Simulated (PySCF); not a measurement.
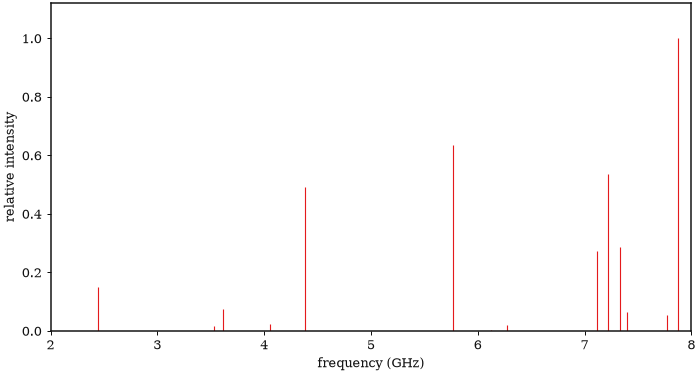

Simulated rotational absorption lines between 2 and 8 GHz at 2 K: rigid rotor with the equilibrium constants and dipole of one optimised conformer (PBE0-D3(BJ)/def2-SVP, PySCF), commonest isotopes; no centrifugal distortion, hyperfine structure, internal rotation or nuclear-spin weights; lines within 1 MHz of each other are summed.

Which molecule gives this spectrum?
A. Si₂H₆O₂, SMILES O[SiH2]O[SiH3]
B. C₃H₈O₂Si, SMILES C/C=C\O[SiH2]O
C. BSiPH₆, SMILES BP[SiH3]
D. C₂H₈AlN, SMILES C[NH][AlH][CH3], singlet

Answer. Option A. Rotational constants A, B, C = 16.85, 1.860, 1.751 GHz, |μa|, |μb|, |μc| = 0.44, 0.28, 1.22 D.

Known limits of this run: coarse grid, loose stop and no frequency check, small forces are noise and the end may be a saddle.

Run times: 4 timed runs behind this (PBE0-D3(BJ)/def2-SVP geometry optimisation; inputs of 9 to 14 atoms) took 15 s to 2.7 min of wall time each, on one thread of Arm Neoverse V1 or Arm Neoverse V2. The hosts were shared with other jobs.
